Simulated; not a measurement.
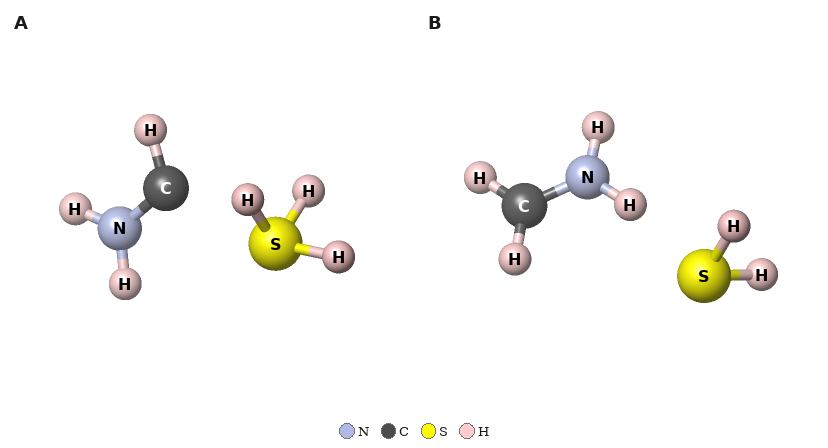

2 stationary structures of one formula. The species has charge +1 and is a spin singlet. Geometries: PBE0-D4/def2-TZVP. Electronic energies: RHF-CCSD(T) (frozen core)/def2-TZVPP, without zero-point energy. No frequency run is at hand to confirm each as a minimum. Each is one conformer, not always the lowest.

Question: Which is lowest in energy, and by how much?

Answer: B is lowest; A lies 2.599 eV above it.

Give E(B) − E(A) in eV at these levels too: r2SCAN-D4/def2-TZVPP; B3LYP-D4/def2-TZVPP; ωB97M-V/def2-TZVPP; RHF-CCSD(T) (frozen core)/def2-TZVPP; PBE0-D4/def2-TZVPP; PBE-D4/def2-TZVPP; PBE0-D4/def2-TZVP.

| level | E(B) − E(A) (eV) |
| --- | --- |
| r2SCAN-D4/def2-TZVPP | −2.456 |
| B3LYP-D4/def2-TZVPP | −2.477 |
| ωB97M-V/def2-TZVPP | −2.514 |
| RHF-CCSD(T) (frozen core)/def2-TZVPP | −2.599 |
| PBE0-D4/def2-TZVPP | −2.475 |
| PBE-D4/def2-TZVPP | −2.359 |
| PBE0-D4/def2-TZVP | −2.468 |

Timing: 14 timed runs behind this (inputs of 9 atoms) took 2.8 to 68 s of wall time each (median 5.8 s), on 2 threads of Arm Neoverse N1. The hosts were shared with other jobs. The program was a development build.
